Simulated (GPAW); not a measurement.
## Hf2CO2 MXene monolayer in an electric field

How does Hf2CO2 MXene monolayer screen a perpendicular field?

Program: GPAW 26.7.0. Level of theory: GPAW, PAW setups; layer in a repeated cell with vacuum, relaxation of atoms and in-plane cell, in the first sound run; inputs show where later runs differ. Results are calculated unless marked as measured.

### Step 1. Starting point

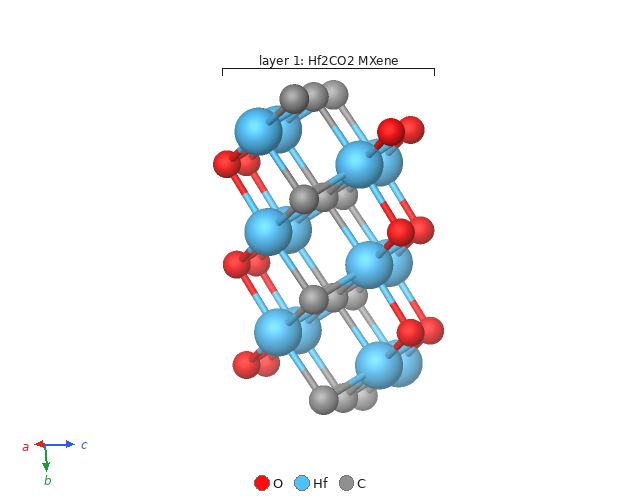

Start, viewed from the side, with the c axis across the page; oxygen red, hafnium blue, carbon grey. 2×3×1 cells are drawn. Some periodic images of atoms are drawn too.

The cell holds 5 atoms: 2 O, 2 Hf and 1 C. Cell: a = 3.289 Å, b = 3.289 Å, c = 18.953 Å, α = 90.0°, β = 90.0°, γ = 120.0°. Vacuum lies along c.

### Step 2. Relaxation

The atoms are relaxed first, since the surface dipole, and with it the work function, follows the positions of the outer layers.

File run.py:

```python
import json
import numpy as np
from ase import Atoms
from ase.filters import FrechetCellFilter
from ase.optimize import BFGS
from gpaw import GPAW, PW

slab = Atoms(
    ['O', 'Hf', 'C', 'Hf', 'O'],
    positions=[
        [-0.00000, 1.89891, 7.00000],
        [1.64450, 0.94945, 8.17872],
        [0.00000, 0.00000, 9.47647],
        [-0.00000, 1.89891, 10.77423],
        [1.64450, 0.94945, 11.95295]],
    cell=[[3.289, 0.0, 0.0], [-1.6445, 2.84836, 0.0], [0.0, 0.0, 18.9529]],
    pbc=[True, True, True])

slab.calc = GPAW(mode=PW(600), xc='PBE', kpts={'size': (12, 12, 1), 'gamma': True},
                 occupations={'name': 'fermi-dirac', 'width': 0.05}, nbands='160%',
                 convergence={'density': 1e-05}, maxiter=200,
                 symmetry={'tolerance': 1e-3}, txt='slab.txt')
result = {}
# The in-plane cell is free; stress needs a cell that repeats along all three vectors
path = []
opt = BFGS(FrechetCellFilter(slab, mask=[1, 1, 0, 0, 0, 1]), maxstep=0.2)
opt.attach(lambda: path.append((slab.get_potential_energy(), slab.positions.tolist(), slab.get_forces().tolist())))
result['relaxed'] = bool(opt.run(fmax=0.02, steps=45))
result['path'] = path
result['cell'] = slab.cell.tolist()
print('in-plane lattice', slab.cell.cellpar().round(4)[[0, 1, 5]])
energy = slab.get_potential_energy()
fermi = slab.calc.get_fermi_level()
v = slab.calc.get_electrostatic_potential().mean((0, 1)) - fermi
n = slab.calc.get_pseudo_density().mean((0, 1))
L = slab.cell[2, 2]
z = np.arange(len(v)) * L / len(v)
low, high = slab.positions[:, 2].min(), slab.positions[:, 2].max()
below, above = np.interp([low - 4.8, high + 4.8], z, v)
slopes = [np.interp(x, z, np.gradient(v, z)) for x in (low - 4.8, high + 4.8)]
eps = np.array([[slab.calc.get_eigenvalues(k, s) for k in range(len(slab.calc.get_ibz_k_points()))]
                for s in range(slab.calc.get_number_of_spins())]) - fermi
top, bottom = eps[eps < 0].max(), eps[eps > 0].min()
dipole = slab.get_dipole_moment()[2]
print(f'energy {energy:.4f} eV, Fermi level {fermi:.4f} eV, dipole {dipole:.5f} e A')
print(f'potential 4.8 A off the faces, from the Fermi level: lower {below:.4f} eV, upper {above:.4f} eV')
print(f'slope of the potential there: lower {slopes[0]:.5f}, upper {slopes[1]:.5f} eV/A')
print(f'nearest levels on the mesh: {top:.4f} and {bottom:.4f} eV')
print('magnetic moment', round(slab.get_magnetic_moment(), 3))
result.update(energy=energy, fermi=fermi, dipole=dipole, below=below, above=above, slopes=slopes, edges=[top, bottom],
              z=z.tolist(), v=v.tolist(), n=n.tolist(), positions=slab.positions.tolist(),
              forces=slab.get_forces(apply_constraint=False).tolist(), moments=slab.get_magnetic_moments().tolist())
json.dump(result, open('result.json', 'w'))
```

Started as:

```bash
OMP_NUM_THREADS=1 OPENBLAS_NUM_THREADS=1 python run.py
```

The log of the run:

```text
Step          Energy          fmax
BFGS:    0      -44.960395        4.626932
BFGS:    1      -45.631300        1.969111
BFGS:    2      -45.833483        0.537180
BFGS:    3      -45.842442        0.379131
BFGS:    4      -45.859327        0.139156
BFGS:    5      -45.860148        0.104155
BFGS:    6      -45.861929        0.106889
BFGS:    7      -45.865206        0.085087
BFGS:    8      -45.868984        0.054902
BFGS:    9      -45.870238        0.015056
in-plane lattice [  3.2602   3.2602 120.    ]
energy -45.8702 eV, Fermi level 0.2412 eV, dipole 0.00057 e A
potential 4.8 A off the faces, from the Fermi level: lower 4.9683 eV, upper 4.9648 eV
slope of the potential there: lower 0.00028, upper 0.00122 eV/A
nearest levels on the mesh: -0.4649 and 0.5071 eV
magnetic moment 0.0
```

The job ended after 3.2 min (1 thread of AMD EPYC 9R45 (Zen 5), shared host; peak memory 0.47 GiB).

This step gave:

| Quantity | Value |
| --- | --- |
| dipole along the normal | 5.73e-4 e·Å |
| levels nearest the Fermi level on the mesh | -0.4649, 0.5071 eV from the Fermi level |

Electrostatic potential energy of an electron (without an applied field's), less the Fermi level, planar mean against z:

```
z (Å)  electrostatic potential energy of an electron (without an applied field's), less the Fermi level, planar mean (eV)
    0                                                                                                                4.97
    1                                                                                                                4.97
    2                                                                                                                4.97
    3                                                                                                                4.97
    4                                                                                                                4.97
    5                                                                                                                4.95
    6                                                                                                                4.52
    7                                                                                                               -8.77
    8                                                                                                               -21.8
    9                                                                                                               -5.59
   10                                                                                                               -5.68
   11                                                                                                               -21.3
   12                                                                                                               -7.25
   13                                                                                                                4.58
   14                                                                                                                4.95
   15                                                                                                                4.96
   16                                                                                                                4.96
   17                                                                                                                4.97
   18                                                                                                                4.97
```

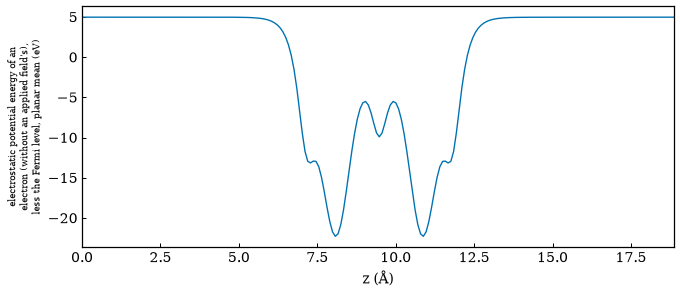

Electrostatic potential energy of an electron (without an applied field's), less the Fermi level, planar mean, plotted against z.

The pseudo valence density, planar mean by z:

```
z (Å)  pseudo valence density, planar mean (e/Å³)
    4                                      3.5e-5
    5                                      9.7e-4
    6                                      0.0309
    7                                       0.767
    8                                        1.13
    9                                       0.451
   10                                       0.445
   11                                        1.10
   12                                       0.707
   13                                      0.0255
   14                                      8.2e-4
   15                                      3.0e-5
```

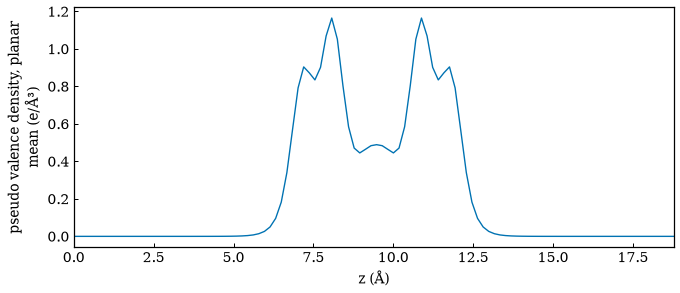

Pseudo valence density, planar mean against z.

The relaxation lowered the energy of the cell by 0.910 eV (energies extrapolated to zero smearing; the optimiser's log prints free energies). The largest force left on a free atom is 0.015 eV/Å.

### Step 3. The slab's potential

With the geometry fixed, the planar mean of the potential gives the vacuum level on each side.

This step: GPAW, PAW setups; slab in vacuum (GPAW 26.7.0).

The cell differs from the one that the last finished run ended in (c 18.953 → 18.652 Å).

Edit run.py of step 2 so:

```diff
@@ -3,4 +3,2 @@
 from ase import Atoms
-from ase.filters import FrechetCellFilter
-from ase.optimize import BFGS
 from gpaw import GPAW, PW
@@ -10,23 +8,16 @@
     positions=[
-        [-0.00000, 1.89891, 7.00000],
-        [1.64450, 0.94945, 8.17872],
-        [0.00000, 0.00000, 9.47647],
-        [-0.00000, 1.89891, 10.77423],
-        [1.64450, 0.94945, 11.95295]],
-    cell=[[3.289, 0.0, 0.0], [-1.6445, 2.84836, 0.0], [0.0, 0.0, 18.9529]],
-    pbc=[True, True, True])
+        [-0.00000, 1.88229, 7.00000],
+        [1.63011, 0.94114, 7.94433],
+        [-0.00000, -0.00000, 9.32592],
+        [-0.00000, 1.88229, 10.70752],
+        [1.63011, 0.94114, 11.65184]],
+    cell=[[3.26022, -0.0, 0.0], [-1.63011, 2.82343, 0.0], [0.0, 0.0, 18.6518]],
+    pbc=[True, True, False])
 
-slab.calc = GPAW(mode=PW(600), xc='PBE', kpts={'size': (12, 12, 1), 'gamma': True},
+slab.calc = GPAW(mode=PW(500), xc='PBE', kpts={'size': (12, 12, 1), 'gamma': True},
                  occupations={'name': 'fermi-dirac', 'width': 0.05}, nbands='160%',
                  convergence={'density': 1e-05}, maxiter=200,
+                 poissonsolver={'dipolelayer': 'xy'},
                  symmetry={'tolerance': 1e-3}, txt='slab.txt')
 result = {}
-# The in-plane cell is free; stress needs a cell that repeats along all three vectors
-path = []
-opt = BFGS(FrechetCellFilter(slab, mask=[1, 1, 0, 0, 0, 1]), maxstep=0.2)
-opt.attach(lambda: path.append((slab.get_potential_energy(), slab.positions.tolist(), slab.get_forces().tolist())))
-result['relaxed'] = bool(opt.run(fmax=0.02, steps=45))
-result['path'] = path
-result['cell'] = slab.cell.tolist()
-print('in-plane lattice', slab.cell.cellpar().round(4)[[0, 1, 5]])
 energy = slab.get_potential_energy()
```

The log of the run:

```text
energy -45.1795 eV, Fermi level 0.3319 eV, dipole 0.00052 e A
potential 4.8 A off the faces, from the Fermi level: lower 4.9679 eV, upper 4.9548 eV
slope of the potential there: lower -0.00126, upper 0.00126 eV/A
nearest levels on the mesh: -0.4633 and 0.5057 eV
magnetic moment 0.0
```

Wall time 24 s (1 thread); peak memory 0.25 GiB.

Numbers from this step:

```yaml
dipole_along_the_normal: 5.23e-4 e·Å
levels_nearest_the_fermi_level_on_the_mesh: -0.4633, 0.5057 eV from the Fermi level
upper_work_function: 4.955 eV
lower_work_function: 4.968 eV
upper_ionisation_energy: 5.418 eV
```

The electrostatic potential energy of an electron (without an applied field's), less the Fermi level, planar mean by z:

```
z (Å)  electrostatic potential energy of an electron (without an applied field's), less the Fermi level, planar mean (eV)
    0                                                                                                                4.96
    1                                                                                                                4.97
    2                                                                                                                4.97
    3                                                                                                                4.97
    4                                                                                                                4.97
    5                                                                                                                4.94
    6                                                                                                                4.21
    7                                                                                                               -12.3
    8                                                                                                               -22.0
    9                                                                                                               -6.26
   10                                                                                                               -7.29
   11                                                                                                               -18.5
   12                                                                                                               -2.70
   13                                                                                                                4.72
   14                                                                                                                4.94
   15                                                                                                                4.95
   16                                                                                                                4.95
   17                                                                                                                4.95
   18                                                                                                                4.96
```

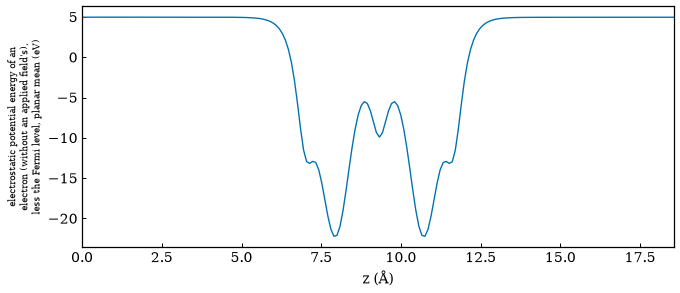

Electrostatic potential energy of an electron (without an applied field's), less the Fermi level, planar mean against z.

Pseudo valence density, planar mean against z:

```
z (Å)  pseudo valence density, planar mean (e/Å³)
    4                                      5.9e-5
    6                                      0.0551
    8                                        1.14
   10                                       0.474
   12                                       0.513
   14                                      5.0e-4
   16                                      1.4e-6
```

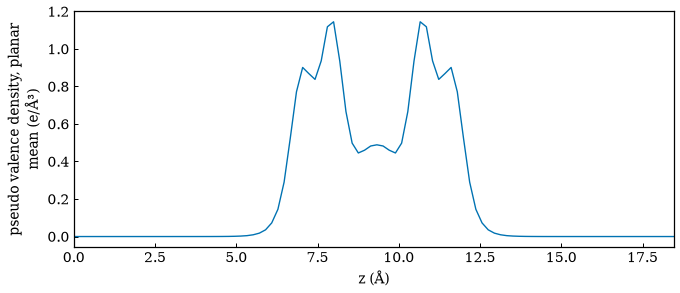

Pseudo valence density, planar mean against z.

The layer is gapped, so the Fermi level lies somewhere inside the gap, set by smearing and numerics, and these work functions are no property of the material; the band edges below the vacuum level are. The potential is flat to 0.001 eV/Å where it is read, so the vacuum is wide enough.

### Step 4. In a field

A uniform field along the normal polarises the slab; the atoms stay fixed, so this is the electronic response alone.

Edit run.py of step 3 so:

```diff
@@ -4,2 +4,3 @@
 from gpaw import GPAW, PW
+from gpaw.external import ConstantElectricField
 
@@ -20,2 +21,3 @@
                  poissonsolver={'dipolelayer': 'xy'},
+                 external=ConstantElectricField(-0.2, [0, 0, 1]),
                  symmetry={'tolerance': 1e-3}, txt='slab.txt')
```

The log of the run:

```text
energy -45.1852 eV, Fermi level 0.3307 eV, dipole -0.05640 e A
potential 4.8 A off the faces, from the Fermi level: lower 4.4089 eV, upper 5.5174 eV
slope of the potential there: lower -0.00126, upper 0.00126 eV/A
nearest levels on the mesh: -0.4632 and 0.5056 eV
magnetic moment 0.0
```

Run time: 85 s. Hardware: 1 thread; peak memory 0.5 GiB.

This step gave:

| Property | Result |
| --- | --- |
| dipole along the normal | -0.05640 e·Å |
| levels nearest the Fermi level on the mesh | -0.4632, 0.5056 eV from the Fermi level |
| potential below the slab, the applied field's own ramp left out | 4.409 eV from the Fermi level |
| potential above the slab, the applied field's own ramp left out | 5.517 eV from the Fermi level |

Electrostatic potential energy of an electron (without an applied field's), less the Fermi level, planar mean against z:

```
z (Å)  electrostatic potential energy of an electron (without an applied field's), less the Fermi level, planar mean (eV)
    0                                                                                                                4.96
    1                                                                                                                4.41
    2                                                                                                                4.41
    3                                                                                                                4.41
    4                                                                                                                4.41
    5                                                                                                                4.38
    6                                                                                                                3.68
    7                                                                                                               -12.7
    8                                                                                                               -22.3
    9                                                                                                               -6.32
   10                                                                                                               -7.16
   11                                                                                                               -18.2
   12                                                                                                               -2.22
   13                                                                                                                5.27
   14                                                                                                                5.51
   15                                                                                                                5.52
   16                                                                                                                5.52
   17                                                                                                                5.52
   18                                                                                                                5.52
```

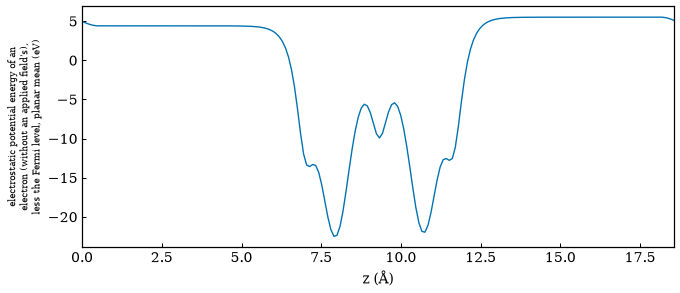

Electrostatic potential energy of an electron (without an applied field's), less the Fermi level, planar mean, plotted against z.

Force by atom:

```
atom  x (eV/Å)  y (eV/Å)  z (eV/Å)   size
  O1     0.000     0.000     0.085  0.085
 Hf2     0.000     0.000    -0.097  0.097
  C3     0.000     0.000     0.072  0.072
 Hf4     0.000     0.000    -0.143  0.143
  O5     0.000     0.000     0.084  0.084
```

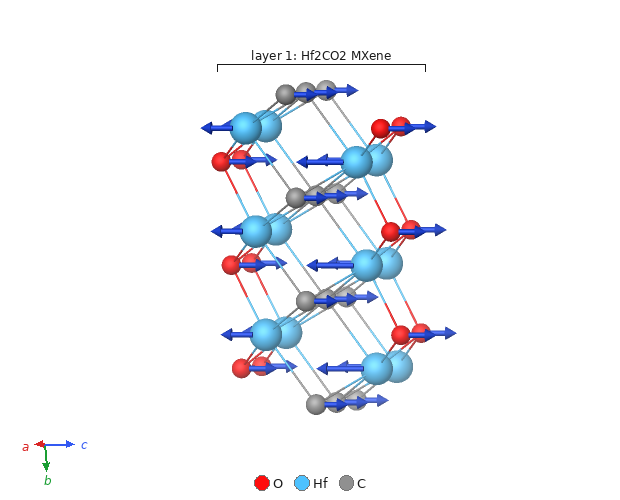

Force as arrows, the longest 0.143 eV/Å. 2×3×1 cells are drawn. Some periodic images of atoms are drawn too.

The dipole is now -0.0564 e Å, against 5.2e-4 in the run without a field.

[end of part 1 of 2]

[Logs are printed without paths, hosts, clocks, repeated set-up lines and the standing remarks that a program may print on its own settings, such as how far it seeks lower states.]

[Hosts, paths, dates, database ids (printed as entryN), source tags and the programs' standing remarks are cut or masked in the printed files.]
